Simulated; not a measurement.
CHCuFGaO

The calculation's input:

```
crystal:
  periodic: [false, false, false]
  atoms:
    - {symbol: C, position_ang: [-0.997606, -2.004575, 0.372096]}
    - {symbol: Cu, position_ang: [-0.081863, -0.521559, -0.009430]}
    - {symbol: F, position_ang: [0.640994, 0.283865, -1.650580]}
    - {symbol: Ga, position_ang: [1.334572, 1.774380, -0.604177]}
    - {symbol: O, position_ang: [-1.581286, -2.910696, 0.755731]}
    - {symbol: H, position_ang: [0.495768, 0.716706, 0.854389]}
basis:
  gaussian: {orbitals: def2-TZVPD}
output: {forces: true, orbitals: {seedname: orbitals}}
hamiltonian: {xc: pbe0}
```

Command:

```sh
dft run input.yaml --threads 2 --pin off --max-ram 4350MiB --events-out events.jsonl --progress --plain --runs-dir runs
```

Geometry: r2SCAN-D4/def2-SVP.

Level of theory: isolated molecule in a Gaussian basis; Kohn-Sham density functional theory, functional PBE0.

Question: What can the converged electron density and electron localisation function tell about the bonding?

Answer: C–O (1.14 Å): ρ at the midpoint is about 4 e/Å³; the ELF peaks at about 0.85 between the atoms: a short, multiple covalent bond.
C–Cu (1.78 Å): ρ is about 0.99 e/Å³ halfway; the ELF peaks at about 0.90 in the valence shell of C, 0.6 Å from its nucleus, and is about 0.25 at the midpoint.
Ga–F (1.95 Å): ρ at the midpoint is about 0.56 e/Å³; the ELF peaks at about 0.85 in the valence shell of F, 0.5 Å from its nucleus, and is about 0.15 at the midpoint.
Cu–F (1.97 Å): the density is about 0.5 e/Å³ at the midpoint; the ELF peaks at about 0.85 in the valence shell of F, 0.5 Å from its nucleus, and is about 0.10 at the midpoint.

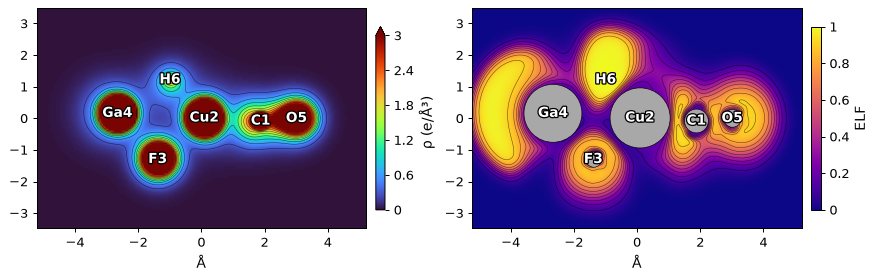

Computed electron density and electron localisation function on the molecular plane, in this order. Grey discs cover the atomic cores in the ELF map. 

The run behind this (6 atoms in its input) took 12 s of wall time on 2 threads of Arm Neoverse V1. The host was shared, and the program was a development build.
